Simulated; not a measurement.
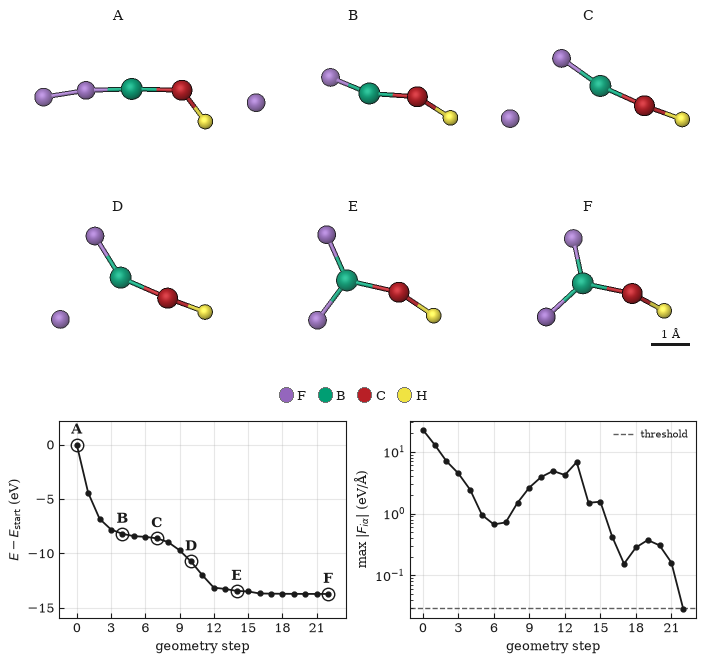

Frames of a relaxation of CHBF2, marked on the history of the run. Style: ball-and-stick. Shown at a tilt.



Level of theory: RKS PBE-D4/def2-SVP.

The input:
```yaml
crystal:
  periodic: [false, false, false]
  atoms:
    - {symbol: F, position_ang: [-0.359450, -0.948273, 1.870318]}
    - {symbol: B, position_ang: [-0.160676, -0.377663, 0.740586]}
    - {symbol: C, position_ang: [0.140140, 0.244457, -0.470457]}
    - {symbol: F, position_ang: [-0.429131, -1.406889, 2.977032]}
    - {symbol: H, position_ang: [1.161278, 0.495178, -0.736462]}
basis:
  gaussian: {orbitals: def2-SVP}
hamiltonian: {xc: pbe, dispersion: d4}
relax: {f_tol: 0.03, max_steps: 250}
```

Run as
```bash
dft run in.yaml --threads 2 --pin off --events-out ev --progress --plain --max-ram 4352MiB
```

Q: What happens along the run?

A: The energy falls by 13.727 eV in 22 geometry steps. The largest force component goes from 23 to 0.029 eV/Å. The largest moves after the best rigid fit, 1.30 Å, are those of F1 and F4. Largest moves by element: F 1.30 Å, C 0.64 Å, B 0.55 Å, H 0.33 Å. Some distances before and after: B2–F4 2.477 → 1.341 Å, F1–F4 1.200 → 2.313 Å, B2–C3 1.394 → 1.515 Å, F1–B2 1.281 → 1.339 Å. New bonds form: B2–F4 (2.48 → 1.34 Å). Bonds break: F1–F4 (1.20 → 2.31 Å). Bond angles that change, for instance: F1–B2–C3 176.4° → 120.5°. From step 0 to 4: F4 moves most (0.64 Å), energy −8.201 eV. From step 4 to 7: F4 moves most (0.59 Å), energy −0.410 eV. From step 7 to 10: F4 moves most (0.58 Å), energy −2.129 eV. From step 10 to 14: F4 moves most (0.56 Å), energy −2.712 eV. From step 14 to 22: H5 moves most (0.32 Å), energy −0.275 eV.

The run behind this (5 atoms in its input) took 15 s (wall time) on 2 threads of Intel Xeon Platinum 8488C. The host was shared, and the program was a development build.
